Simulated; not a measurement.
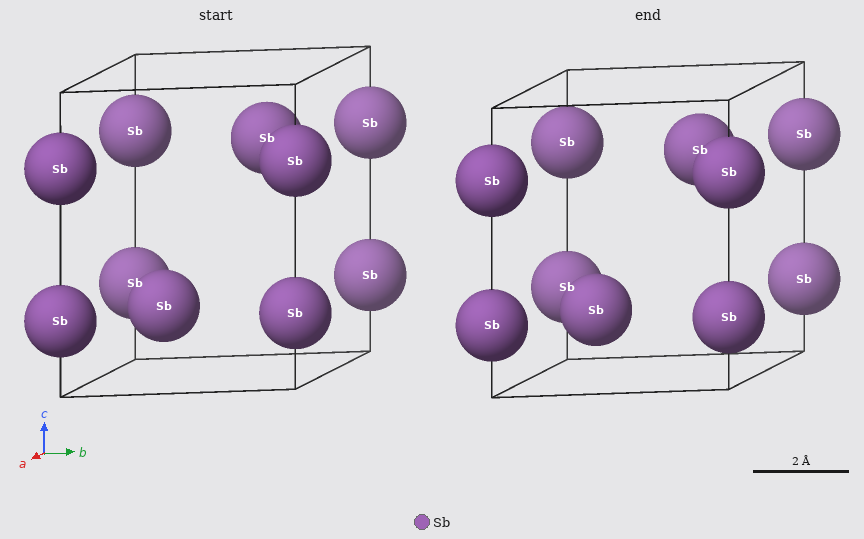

The structure of a crystal of Sb (built on the graphite_194 type) (coarse preliminary run) before (left) and after (right) a relaxation, at one scale.

Style: spheres-only. Shown: the cell of the calculation, slightly off an axis.

Case: graphite type (P6_3/mmc, No. 194).

Theory: DFT PBE, scalar-relativistic, plane waves, PAW. Set-up: plane-wave cutoff 420 eV; k-point mesh 6 × 6 × 4; occupations gaussian; smearing width 0.1 eV; no spin polarisation; cell and atoms relaxed; force threshold 0.04 eV/Å; at most 70 steps.

### What changed between the two?

Over 3 accepted moves (4 points after the start) the energy falls by 12.2 meV per atom. All forces vanish by symmetry, so only the cell relaxes. The pressure goes from −0.29 to −0.02 GPa. At 1 point the geometry stayed and the basis and grid were re-selected for the new cell (energy shift of 0.2 meV per atom at most each time). The atoms keep their places relative to the cell (all moves are under 0.005 Å). Cell: a = b 5.082 → 5.123 Å (+0.8 %), c 6.545 → 6.213 Å (−5.1 %). Volume −3.6 %. Among the contacts that change: Sb–Sb 3.273 → 3.106 Å, Sb–Sb 2.934 → 2.958 Å. The space group stays P6_3/mmc (No. 194). The run took about 23 core-seconds on a shared host.
